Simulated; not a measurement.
C³⁺: atomic calculation

- system: the carbon ion C³⁺ in the configuration [He] 2s1 (high spin).
- method: non-relativistic Kohn-Sham, exchange-only B88, spin-polarised, spherical densities, point nucleus (the in-house radial solver)

**Results in brief**

| quantity | value |
| --- | --- |
| outcome | converged |
| total energy | −34.712183 hartree |
| kinetic energy | 34.712183 hartree |
| electron–nucleus energy | −74.834272 hartree |
| Hartree energy | 9.341810 hartree |
| exchange–correlation energy | −3.931905 hartree |
| radius at density 0.001 e/bohr³ | 2.44 bohr |
| SCF iterations | 13 |
| hardware | 1 CPU thread, shared host |

**The input**
```
Z 6
configuration [He] 2s1
relativity non-relativistic
functional b88,
spin polarised
nucleus point
```

Energies in input and log are in hartree, lengths in bohr.

**Log**
```
1s      1   1.0000         -12.17958543
2s      1   1.0000          -2.10646546
1s      2   1.0000         -12.14063472
2s      2   0.0000          -1.84717426
Etot -34.712183295513775
Ekin 34.7121832954992
Encl -74.83427211341566
Eh 9.341810048299056
Exc -3.931904525896366
err 5.454825606366881e-10
it 13
```

**Orbitals**

| orbital | occupation | energy (eV) | ⟨r⟩ (bohr) | outer maximum (bohr) |
| --- | --- | --- | --- | --- |
| 1s up | 1 | −331.423 | 0.2694 | 0.174 |
| 1s down | 1 | −330.364 | 0.2691 | 0.174 |
| 2s up | 1 | −57.320 | 1.273 | 1.08 |

**Slater integrals of the outer shells (hartree)**

```csv
integral,value
"F0(2s,2s)",0.7093
"F0(2s,1s)",0.9909
"G0(2s,1s)",0.0866
"F0(1s,1s)",3.5017
```

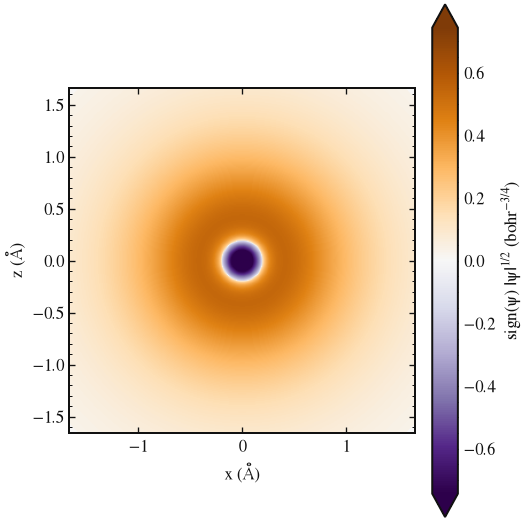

Figure 1. The 2s orbital of up spin. In the xz plane through the nucleus, the colour gives the signed square root of ψ. (1 bohr = 0.529 Å.) The radial function comes from the spherical calculation and is multiplied by a real spherical harmonic; the overall sign is chosen so that the largest lobe of P(r) is positive. It has no angular node and 1 radial node, at r = 0.371 bohr. The outermost maximum of P² lies at 1.08 bohr, ⟨r⟩ = 1.27 bohr, 90 % of the charge lies within 1.95 bohr, and the eigenvalue is −57.3 eV, with 1 electron in the shell for this spin.

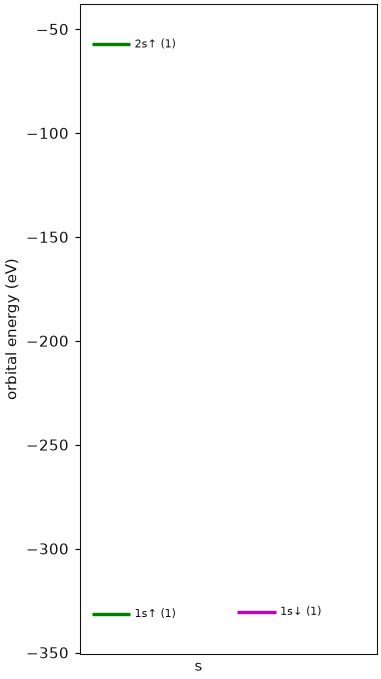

Figure 2. The outer levels are drawn by angular momentum (occupations in brackets, up spins at the left of each column and down spins at the right). The highest occupied level is 2s up at −57.3 eV. From the top down the occupied levels run 2s up (−57.3 eV), 1s down (−330.4 eV), 1s up (−331.4 eV). The largest exchange splitting (down less up) among the shells drawn in both spins is that of 1s, 1.06 eV.

Time and hardware: the run behind this took 0.11 s (wall time) on one thread (processor not recorded).
